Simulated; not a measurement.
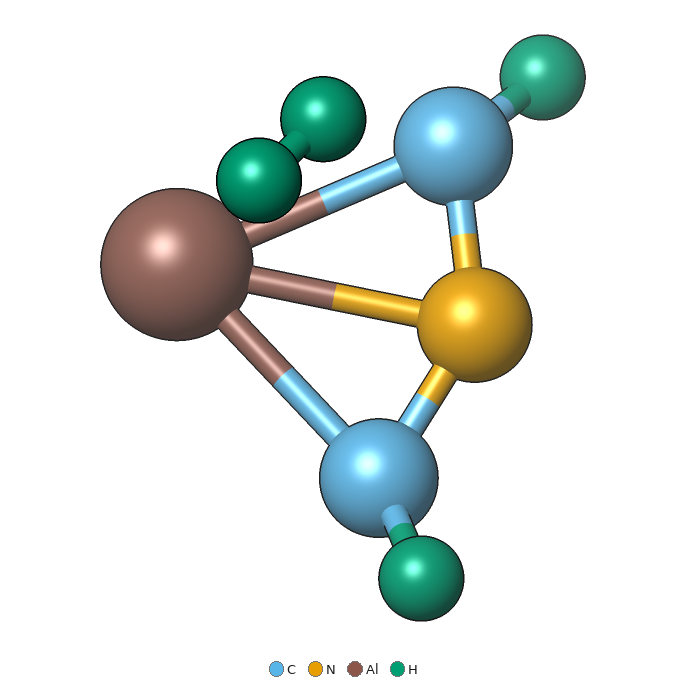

The geometry was computed by an optimisation with PBE0-D4/def2-TZVP. No frequency run is at hand to confirm it as a minimum. Properties computed with RKS PBE0-D4/def2-TZVPP.

What is the HOMO energy (Kohn–Sham orbital)?

−5.94 eV.

What is the dispersion correction?

−12.5 kJ/mol.

What is the LUMO energy (Kohn–Sham orbital)?

−1.61 eV.

Timing: the PBE0-D4/def2-TZVPP run behind this (8 atoms in its input) took 1.9 s of wall time on 2 threads of Arm Neoverse V2. The host was shared, so the time is rough. The program was a development build.
